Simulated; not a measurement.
# Pt(111) / 5.0 Å / 5 layers Tc(0001) / 4.5 Å / Pt(111): current against voltage

Does scattering inside the middle film matter for Pt(111) / 5.0 Å / 5 layers Tc(0001) / 4.5 Å / Pt(111)?

Main program and level: unnamed code; plane-wave DFT, PBE, PAW files; density and current solved under bias between two reservoirs (Landauer), atoms on ideal sites; PAW set dft+soft_1.

## 1. The structure

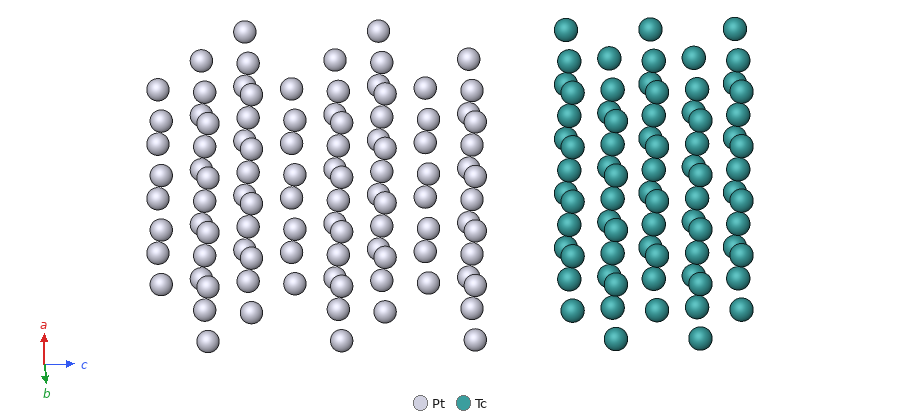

Start, viewed in part; platinum light grey, technetium teal. Drawn is a stretch of 29 Å of the 63 Å that the atoms span along c, seen along the normal of the ac plane, with neighbouring cells across it.

The cell holds 27 atoms: 22 Pt and 5 Tc. Cell: a = 2.773 Å, b = 2.773 Å, c = 77.372 Å, α = 90.0°, β = 90.0°, γ = 120.0°. It derives from Pt and Tc. Regions: left lead, 11 atoms (11 Pt); right lead, 11 atoms (11 Pt); film, 5 atoms (5 Tc). Vacuum lies along c.

## 2. With a voltage probe of 50 meV

The density is solved on a 8×8 mesh with one point along the slab's normal, since vacuum closes the cell; the transmission takes a finer 16×16 mesh, because tunnelling weighs small parts of the zone. The current is taken at 300 K, and the energy step of 0.036 eV resolves that Fermi function; the density is filled with the wider smearing of 0.1 eV, which the coarser mesh needs. The outer part of each lead acts as a reservoir. The middle film gets a voltage probe: a level width of 0.05 eV and a Fermi level of its own, at which no net current enters it.

input.yaml reads:

```yaml
crystal:
  lattice:
    - [2.7731313745, 0.0, 0.0]
    - [-1.3865656872, 2.4016022183, 0.0]
    - [0.0, 0.0, 77.3721246994]
  atoms:
    - { symbol: Pt, position: [0.0, 0.0, 0.0904718596] }
    - { symbol: Pt, position: [0.3333333333, 0.6666666667, 0.1197363045] }
    - { symbol: Pt, position: [0.6666666667, 0.3333333333, 0.1490007495] }
    - { symbol: Pt, position: [0.0, 0.0, 0.1782651945] }
    - { symbol: Pt, position: [0.3333333333, 0.6666666667, 0.2075296395] }
    - { symbol: Pt, position: [0.6666666667, 0.3333333333, 0.2367940844] }
    - { symbol: Pt, position: [0.0, 0.0, 0.2660585294] }
    - { symbol: Pt, position: [0.3333333333, 0.6666666667, 0.2953229744] }
    - { symbol: Pt, position: [0.6666666667, 0.3333333333, 0.3245874193] }
    - { symbol: Pt, position: [0.0, 0.0, 0.3538518643] }
    - { symbol: Pt, position: [0.3333333333, 0.6666666667, 0.3831163093] }
    - { symbol: Tc, position: [0.6666666667, 0.3333333333, 0.4477390661] }
    - { symbol: Tc, position: [0.3333333333, 0.6666666667, 0.475485102] }
    - { symbol: Tc, position: [0.6666666667, 0.3333333333, 0.5032311378] }
    - { symbol: Tc, position: [0.3333333333, 0.6666666667, 0.5309771737] }
    - { symbol: Tc, position: [0.6666666667, 0.3333333333, 0.5587232096] }
    - { symbol: Pt, position: [0.0, 0.0, 0.6168836907] }
    - { symbol: Pt, position: [0.3333333333, 0.6666666667, 0.6461481357] }
    - { symbol: Pt, position: [0.6666666667, 0.3333333333, 0.6754125807] }
    - { symbol: Pt, position: [0.0, 0.0, 0.7046770256] }
    - { symbol: Pt, position: [0.3333333333, 0.6666666667, 0.7339414706] }
    - { symbol: Pt, position: [0.6666666667, 0.3333333333, 0.7632059156] }
    - { symbol: Pt, position: [0.0, 0.0, 0.7924703605] }
    - { symbol: Pt, position: [0.3333333333, 0.6666666667, 0.8217348055] }
    - { symbol: Pt, position: [0.6666666667, 0.3333333333, 0.8509992505] }
    - { symbol: Pt, position: [0.0, 0.0, 0.8802636955] }
    - { symbol: Pt, position: [0.3333333333, 0.6666666667, 0.9095281404] }
kpoints:
  mp_grid: { grid: [8, 8, 1] }
hamiltonian:
  xc: pbe
  pseudopotentials: { kind: paw, paw: { Pt: "soft_1/Pt.paw" } }
scf:
  occupations: { method: fermi_dirac, width: 0.1 }
  max_iter: 80
output:
  current_voltage:
    leads: [[4, 5], [20, 21]]
    bias: [0.5]
    kmesh: [16, 16]
    de: 0.036
    electrode_ends: [10, 16]
    voltage_probe: { sites: [11, 15], broadening: 0.05 }
  write_potential: true
  write_density: true
  volumetric_format: npy
```

Launch:

```sh
$ dft run input.yaml --threads 4 --pin off --max-ram 15360MiB --backend cpu --events-out ev --progress --plain --runs-dir out
```

Numbers of over 12 decimals in the logs are rounded to 6 here.

Log:

```text
Engine: dft, aarch64-unknown-linux-gnu
Pseudopotentials: kind: paw
Pseudopotential: Pt, paw, valence charge 18, recommended cutoff 420 eV (normal), soft_1/Pt.paw
Pseudopotential: Tc, paw, valence charge 15, recommended cutoff 500 eV (normal), Tc.paw
Functional definition: PBE
  parameter kappa = 0.804
  parameter beta = 0.066725
  exchange = pbe_x(kappa = kappa, mu = beta*pi^2/3)
  correlation = pbe_c(beta = beta)
Crystal: 27 atoms, lattice volume = 515.295 Å³
Basis set: ecut = 500 eV, 12907 PW (Γ)
Bands: 283, of which v1, the nominal top of the filled ones, is band 236 counted from 1 (235 counted from 0)
Symmetry: 6 space group operations
Space group: P3m1 (ITA 156), of the structure as read, at distance tolerance 8.0e-5 Å
k-points: 10 of 64 (time reversal used)
Non-local potential: Pt, projectors of the file, l = 0: 3, l = 1: 2, l = 2: 2, l = 3: 1
Non-local potential: Tc, projectors of the file, l = 0: 3, l = 1: 3, l = 2: 2, l = 3: 2
PAW form: soft (Blöchl's): semilocal exchange-correlation on the pseudo side does not see the compensation charge
PAW one-centre angular grid: Pt, 590 points (default); XC on 64 Gauss nodes
PAW one-centre angular grid: Tc, 590 points (default); XC on 64 Gauss nodes
Initial wavefunctions: pseudopotential atomic-orbital guess
Functional: x = pbe(κ = 0.804, μ = 0.219515), c = pbe(β = 0.066725)
SCF iter   1: F=—  HF=-302585.260170 eV  |F-HF|=—  |Δ(HF+E_count)|=         —  Δρ=1.99e-1  dr2=3.27e4  ethr=3.10e-3  ⟨swp⟩=6.7  Hψ=10312  notcnv=0  defer=74
preconditioner: auto → LDOS  [metal: Δε(μ)=0.028 eV  Ē_g=7.094 eV  σ=0.100 eV  W_gap=0.07  n_scr=156 (ndim 8)  ℏωp=26.1 eV  f_vac=0.184  D(μ)=34.95/eV (n_scr^D=428)  β→1.0]
SCF iter   2: F=—  HF=-303361.168002 eV  |F-HF|=—  |Δ(HF+E_count)|=    7.76e2  Δρ=2.93e-1  dr2=1.06e5  ethr=3.10e-3  ⟨swp⟩=9.8  Hψ=10684  notcnv=0  defer=151  recentre
SCF iter   3: F=—  HF=-302544.352361 eV  |F-HF|=—  |Δ(HF+E_count)|=    8.17e2  Δρ=7.12e-2  dr2=6.25e3  ethr=3.10e-3  ⟨swp⟩=4.3  Hψ=8247  notcnv=0  defer=286
SCF iter   4: F=—  HF=-302581.034770 eV  |F-HF|=—  |Δ(HF+E_count)|=    3.67e1  Δρ=1.61e-1  dr2=2.99e4  ethr=3.10e-3  ⟨swp⟩=3.3  Hψ=4139  notcnv=0  defer=147  recentre
SCF iter   5: F=—  HF=-302555.302225 eV  |F-HF|=—  |Δ(HF+E_count)|=    2.57e1  Δρ=1.42e-1  dr2=2.38e4  ethr=3.10e-3  ⟨swp⟩=3.0  Hψ=5204  notcnv=0  defer=142
SCF iter   6: F=—  HF=-302564.123466 eV  |F-HF|=—  |Δ(HF+E_count)|=    8.82e0  Δρ=1.59e-1  dr2=2.91e4  ethr=3.10e-3  ⟨swp⟩=2.6  Hψ=3386  notcnv=0  defer=109
SCF iter   7: F=—  HF=-302530.850081 eV  |F-HF|=—  |Δ(HF+E_count)|=    3.33e1  Δρ=2.40e-2  dr2=7.73e0  ethr=3.10e-3  ⟨swp⟩=2.5  Hψ=6161  notcnv=0  defer=125
SCF iter   8: F=—  HF=-302530.289251 eV  |F-HF|=—  |Δ(HF+E_count)|=   5.61e-1  Δρ=2.34e-2  dr2=8.82e1  ethr=1.64e-3  ⟨swp⟩=2.0  Hψ=3522  notcnv=0  defer=135  recentre
SCF iter   9: F=—  HF=-302530.065274 eV  |F-HF|=—  |Δ(HF+E_count)|=   2.24e-1  Δρ=1.56e-2  dr2=2.20e0  ethr=1.64e-3  ⟨swp⟩=1.5  Hψ=2768  notcnv=0  defer=135
SCF iter  10: F=—  HF=-302529.738376 eV  |F-HF|=—  |Δ(HF+E_count)|=   3.27e-1  Δρ=4.94e-3  dr2=2.38e-1  ethr=4.66e-4  ⟨swp⟩=2.1  Hψ=4865  notcnv=0  defer=144
SCF iter  11: F=—  HF=-302529.705814 eV  |F-HF|=—  |Δ(HF+E_count)|=   3.26e-2  Δρ=1.99e-3  dr2=5.28e-1  ethr=5.06e-5  ⟨swp⟩=2.7  Hψ=4393  notcnv=0  defer=144
SCF iter  12: F=—  HF=-302529.702144 eV  |F-HF|=—  |Δ(HF+E_count)|=   3.67e-3  Δρ=5.11e-4  dr2=1.41e-2  ethr=5.06e-5  ⟨swp⟩=1.3  Hψ=2746  notcnv=0  defer=145
SCF iter  13: F=—  HF=-302529.701611 eV  |F-HF|=—  |Δ(HF+E_count)|=   5.32e-4  Δρ=1.32e-4  dr2=6.28e-4  ethr=2.99e-6  ⟨swp⟩=2.0  Hψ=3715  notcnv=0  defer=145
SCF iter  14: F=—  HF=-302529.701589 eV  |F-HF|=—  |Δ(HF+E_count)|=   2.23e-5  Δρ=5.83e-5  dr2=1.08e-4  ethr=1.33e-7  ⟨swp⟩=2.0  Hψ=3937  notcnv=0  defer=145
SCF iter  15: F=—  HF=-302529.701593 eV  |F-HF|=—  |Δ(HF+E_count)|=   3.55e-6  Δρ=2.70e-5  dr2=1.07e-5  ethr=2.30e-8  ⟨swp⟩=1.8  Hψ=3308  notcnv=0  defer=145
SCF iter  16: F=—  HF=-302529.703122 eV  |F-HF|=—  |Δ(HF+E_count)|=   1.53e-3  Δρ=1.15e-5  dr2=5.02e-6  ethr=2.26e-9  ⟨swp⟩=2.0  Hψ=3844  notcnv=0  defer=147
SCF iter  17: F=—  HF=-302529.703121 eV  |F-HF|=—  |Δ(HF+E_count)|=   2.32e-8  Δρ=4.08e-6  dr2=2.96e-7  ethr=1.07e-9  ⟨swp⟩=1.6  Hψ=2874  notcnv=0  defer=147
SCF iter  18: F=-302529.703121 eV  HF=-302529.703121 eV  |F-HF|=6.94e-8  |Δ(HF+E_count)|=   1.79e-8  Δρ=1.78e-6  dr2=7.21e-8  ethr=2.12e-11  ⟨swp⟩=12.3  Hψ=10035  notcnv=0
SCF 1 converged in 18 iterations: F = -302529.703121 eV  dr2 = 7.21e-8
  greatest PAW one-centre occupation: 1.000 electrons in one spin orbital (limit 2), on the Pt atom at site 18 (counted from 0), in its partial waves of l = 0
bias +0 V, iteration  1: dr2 1.95e-1 eV, mean Fermi level 16.9758 eV
bias +0 V, iteration  2: dr2 1.28e-2 eV, mean Fermi level 16.9744 eV
bias +0 V, iteration  3: dr2 2.64e-3 eV, mean Fermi level 16.9761 eV
bias +0 V, iteration  4: dr2 3.08e-4 eV, mean Fermi level 16.9766 eV
bias +0 V, iteration  5: dr2 1.10e-4 eV, mean Fermi level 16.9771 eV
bias +0 V, iteration  6: dr2 1.90e-5 eV, mean Fermi level 16.9770 eV
bias +0 V, iteration  7: dr2 5.45e-6 eV, mean Fermi level 16.9770 eV
bias +0 V, iteration  8: dr2 3.60e-7 eV, mean Fermi level 16.9769 eV
bias +0 V, iteration  9: dr2 4.57e-8 eV, mean Fermi level 16.9769 eV
transmission: 186 of 1860 steps passed
transmission: 372 of 1860 steps passed
[...]
transmission: 1860 of 1860 steps passed
bias +0.5 V, iteration  1: dr2 3.06e3 eV, mean Fermi level 17.0108 eV
bias +0.5 V, iteration  2: dr2 4.97e2 eV, mean Fermi level 16.9944 eV
bias +0.5 V, iteration  3: dr2 2.50e1 eV, mean Fermi level 16.9884 eV
bias +0.5 V, iteration  4: dr2 8.22e-1 eV, mean Fermi level 16.9915 eV
bias +0.5 V, iteration  5: dr2 8.73e-3 eV, mean Fermi level 16.9910 eV
bias +0.5 V, iteration  6: dr2 4.63e-3 eV, mean Fermi level 16.9913 eV
bias +0.5 V, iteration  7: dr2 1.74e-3 eV, mean Fermi level 16.9911 eV
bias +0.5 V, iteration  8: dr2 4.21e-3 eV, mean Fermi level 16.9911 eV
bias +0.5 V, iteration  9: dr2 1.01e-4 eV, mean Fermi level 16.9910 eV
bias +0.5 V, iteration 10: dr2 2.44e-5 eV, mean Fermi level 16.9910 eV
bias +0.5 V, iteration 11: dr2 5.46e-6 eV, mean Fermi level 16.9910 eV
bias +0.5 V, iteration 12: dr2 5.73e-6 eV, mean Fermi level 16.9910 eV
bias +0.5 V, iteration 13: dr2 1.26e-6 eV, mean Fermi level 16.9910 eV
bias +0.5 V, iteration 14: dr2 1.14e-7 eV, mean Fermi level 16.9910 eV
bias +0.5 V, iteration 15: dr2 5.98e-8 eV, mean Fermi level 16.9910 eV
transmission: 186 of 1860 steps passed
transmission: 372 of 1860 steps passed
[...]
transmission: 1860 of 1860 steps passed
bias +0.5 V, iteration  1: dr2 1.34e0 eV, mean Fermi level 16.9961 eV
bias +0.5 V, iteration  2: dr2 2.65e-1 eV, mean Fermi level 16.9942 eV
bias +0.5 V, iteration  3: dr2 1.44e-2 eV, mean Fermi level 16.9968 eV
bias +0.5 V, iteration  4: dr2 1.74e-4 eV, mean Fermi level 16.9956 eV
bias +0.5 V, iteration  5: dr2 1.90e-4 eV, mean Fermi level 16.9957 eV
bias +0.5 V, iteration  6: dr2 5.11e-5 eV, mean Fermi level 16.9954 eV
bias +0.5 V, iteration  7: dr2 2.40e-7 eV, mean Fermi level 16.9955 eV
bias +0.5 V, iteration  8: dr2 2.04e-6 eV, mean Fermi level 16.9955 eV
bias +0.5 V, iteration  9: dr2 2.79e-8 eV, mean Fermi level 16.9955 eV
transmission: 186 of 1860 steps passed
transmission: 372 of 1860 steps passed
[...]
transmission: 1860 of 1860 steps passed
bias +0.5 V, iteration  1: dr2 3.36e-1 eV, mean Fermi level 16.9930 eV
bias +0.5 V, iteration  2: dr2 4.21e-2 eV, mean Fermi level 16.9939 eV
bias +0.5 V, iteration  3: dr2 1.26e-3 eV, mean Fermi level 16.9928 eV
bias +0.5 V, iteration  4: dr2 8.36e-5 eV, mean Fermi level 16.9932 eV
bias +0.5 V, iteration  5: dr2 7.95e-5 eV, mean Fermi level 16.9931 eV
bias +0.5 V, iteration  6: dr2 3.77e-6 eV, mean Fermi level 16.9933 eV
bias +0.5 V, iteration  7: dr2 6.09e-7 eV, mean Fermi level 16.9932 eV
bias +0.5 V, iteration  8: dr2 2.04e-6 eV, mean Fermi level 16.9933 eV
bias +0.5 V, iteration  9: dr2 2.70e-7 eV, mean Fermi level 16.9932 eV
bias +0.5 V, iteration 10: dr2 5.23e-8 eV, mean Fermi level 16.9932 eV
transmission: 186 of 1860 steps passed
transmission: 372 of 1860 steps passed
[...]
transmission: 1860 of 1860 steps passed
WARN: The output density's exchange-correlation potential varies sharply where the density is thin. Do not read a vacuum level from v_tot or v_xc, or from such a field of the output density. On a cell that repeats whose density bears no net charge and no dipole along the vacuum's axis use v_es (v_loc + v_h of the components); under efield.dipole_correction with no amplitude use v_es + v_field, which holds any externa [...]
SCF converged after 18 iterations
Free energy (F): -302529.703121 eV
Harris-Foulkes:  -302529.703121 eV  (|F-HF|=6.94e-8)
Internal energy: -302528.204100 eV  (E = F + TS)
E sigma→0 (E₀):  -302528.953611 eV
Entropy (-TS):   -1.499021 eV (-55.519 meV/atom)
Fermi energy:    16.972568 eV
--- Per-component energies (eV) ---
  E_band       = -5966.369924
  E_kinetic    = 16247.344345
  E_local      = -641266.272832  (includes V_loc(G=0)·N_el)
  E_nonlocal   = 5913.534822
  E_hartree    = 314082.883431
  E_xc         = -6305.149292
  E_vxc        = -7440.273547  (∫ρ·V_xc dr)
  E_paw        = -225035.651266  (= ΣΔE_a)
  E_vpaw       = -7586.492471  (= ΣTr[D̂ρ^β])
  E_aug_tail   = 0.015225  (compensation charges beyond the density's cutoff)
  E_ewald      = 233835.091467
  E_smearing   = -1.499021  (= −TS)
  E_closure    = 0.000000  (closes the sum)
  Σ components = -302529.703121   (vs F -302529.703121, Δ=0.00e0)
--- Band table (eV; the first three rows and the last of 10) ---
  k-point 0: bands = [... 232 lower, 15.7992, 15.8825, 16.0152, 16.0152, 16.0608, 16.0608, 16.0614, 16.0614, ... 43 higher]
  k-point 1: bands = [... 232 lower, 15.8940, 15.9310, 15.9572, 16.0026, 16.0966, 16.0971, 16.1116, 16.2607, ... 43 higher]
  k-point 2: bands = [... 232 lower, 16.0332, 16.0483, 16.1833, 16.1837, 16.3179, 16.4660, 16.4667, 16.6005, ... 43 higher]
  k-point 9: bands = [... 232 lower, 17.0086, 17.0088, 17.0263, 17.0269, 17.8548, 18.6467, 18.6627, 19.2639, ... 43 higher]
--- Current–voltage curve ---
  leads      : [4, 5] from 7.00 to 29.64 and [20, 21] from 47.73 to 70.37 Å, reservoirs outside 21.41 and 55.96
  electrodes : end at 29.64 and 47.73 Å
  density    : 302 bands, filled at a thermal energy of 1.000e-1 eV; current at 300 K
  bias (V)   current (A)   every other point   every other energy   edges, levels   drop (V)   electrons moved   misfit (meV)   iterations
        +0      0.0000e0            0.0000e0             0.0000e0        0.0000e0     +0.000            0.00e0           28.5   9
      +0.5     2.8453e-6           2.7067e-6            2.8447e-6       5.2106e-9     +0.491           4.71e-3           28.9   34
  At 0 V the conductance is 5.6378e-6 S, 8.4651e13 S/m².
```

Wall time 19 min (4 threads of Arm Neoverse V1, shared host); peak memory 4.6 GiB; 73 min of CPU time.

In the SCF lines HF is the Harris–Foulkes energy and dr2 the Hartree energy of the density residual, in eV; the loop may stop once dr2 is under the threshold and the program's other checks hold. Hψ counts applications of the Hamiltonian.

Numbers from this step:

| Property | Result |
| --- | --- |
| free energy | -302529.7031 eV |
| energy at zero smearing | -302528.9536 eV |
| Fermi energy | 16.97 eV |
| conductance at 0 V | 8.47e13 S/m² |
| conductance at 0 V per cell | 0.07276 G₀ |
| current at 0.5 V | 2.85e-6 A |
| voltage drop at 0.5 V | 0.4912 V |
| cell area | 6.660 Å² |
| I/V at the lowest positive bias, per cell | 0.07345 G₀ |

Cell area 6.660 Å². Table of current through one cell, I by bias:

```
bias (V)  current through one cell, I (μA)
   0.000                                 0
   0.500                              2.85
```

Curves for up to five of the biases; the window between the two Fermi levels is ±V/2. Transmission per spin, zone mean against energy, zero at the mean Fermi level; read off at these points:

```
energy (eV)     0 V   0.5 V
     -0.540       -  0.0261
     -0.432       -  0.0314
     -0.288  0.0271  0.0249
     -0.180  0.0246  0.0288
     -0.072  0.0284  0.0304
      0.000  0.0260  0.0333
      0.072  0.0294  0.0286
      0.180  0.0258  0.0302
      0.288  0.0303  0.0367
      0.432       -  0.0353
      0.540       -  0.0269
```

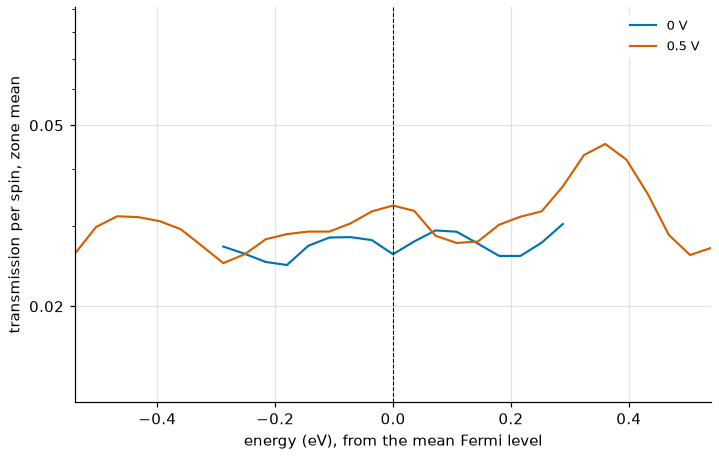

Transmission per spin, zone mean, plotted against energy.

The open channels of the leads at 0 V, zone mean by energy, zero at the Fermi level:

```
energy (eV)  channels left  channels right
     -0.288           1.91            1.91
     -0.252           1.91            1.91
     -0.216           1.81            1.81
     -0.180              2               2
     -0.144           2.05            2.05
     -0.108           1.98            1.98
     -0.072              2               2
     -0.036           1.98            1.98
      0.000           1.84            1.84
      0.036           1.82            1.82
      0.072           1.62            1.62
      0.108           1.35            1.35
      0.144           1.30            1.30
      0.180           1.23            1.23
      0.216           1.16            1.16
      0.252           1.09            1.09
      0.288           1.07            1.07
```

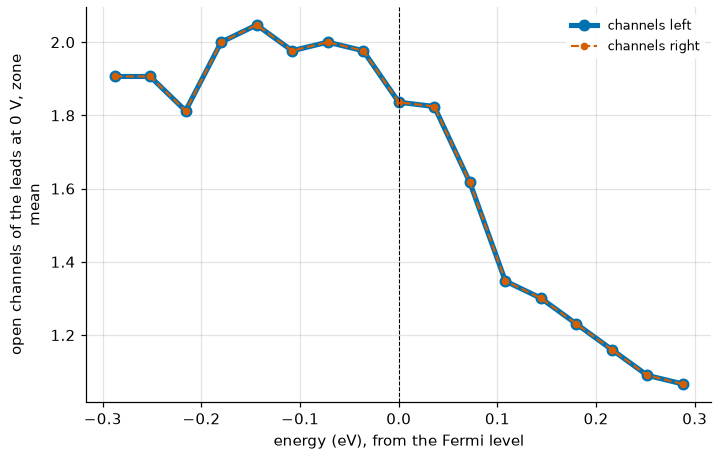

Open channels of the leads at 0 V, zone mean, plotted against energy.

The Hartree potential energy less that at 0 V, planar mean, 0.5 V by z:

```
z (Å)  Hartree potential energy less that at 0 V, planar mean, 0.5 V (eV)
    0                                                              0.0138
    5                                                               0.241
   10                                                               0.266
   15                                                               0.263
   20                                                               0.261
   25                                                               0.265
   30                                                               0.260
   35                                                             -0.0686
   40                                                             -0.0802
   45                                                              -0.129
   50                                                              -0.233
   55                                                              -0.230
   60                                                              -0.229
   65                                                              -0.233
   70                                                              -0.233
   75                                                             -0.0959
```

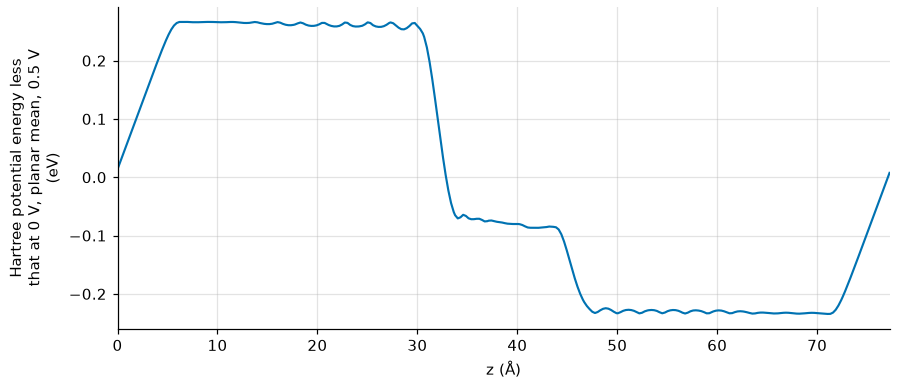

Hartree potential energy less that at 0 V, planar mean, 0.5 V against z.

The biased cycles converged, and the potential of a lead differs from one period to the next by at most 29 meV, within some hundredths of an eV as wanted.

By hand: at 0.5 V the transmission averages 0.0300 per spin between −V/2 and V/2, so I ≈ G0 T V = 7.748×10⁻⁵ S × 0.0300 × 0.5 V = 1.2e-6 A, against 2.8e-6 A from the program's sum. The listed transmission is the coherent part alone; the rest of the current passes by way of the voltage probe.

(Continued in part 2 of 2.)

[Logs are printed without paths, hosts, clocks, repeated set-up lines and the standing remarks that a program may print on its own settings, such as how far it seeks lower states.]

[Hosts, paths, dates, database ids (printed as entryN), source tags and the programs' standing remarks are cut or masked in the printed files.]
